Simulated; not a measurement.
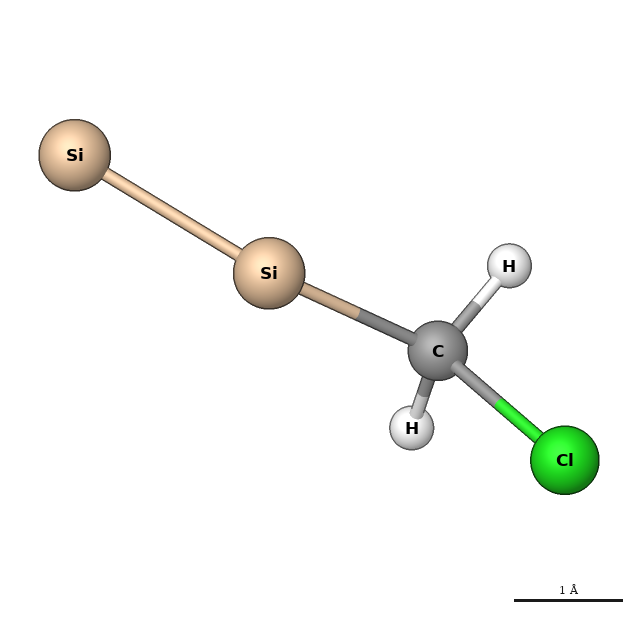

The picture shows a molecular structure as a ball-and-stick model.

State: charge −1, singlet. The computed structure is the end point of a PBE-D4/def2-SVPD optimisation. No frequency run is at hand to confirm it as a minimum.

Identify the structure.

It has 6 atoms: 1 carbon, 2 hydrogen, 1 chlorine and 2 silicon (CH₂ClSi₂⁻). The point group is Cs. Coordination: 1 C tetrahedral; 1 Si bent.

Run time: the calculation behind this (6 atoms in its input) took 22 s on 2 threads of Arm Neoverse V2. The host was shared with other jobs. The program was a development build.
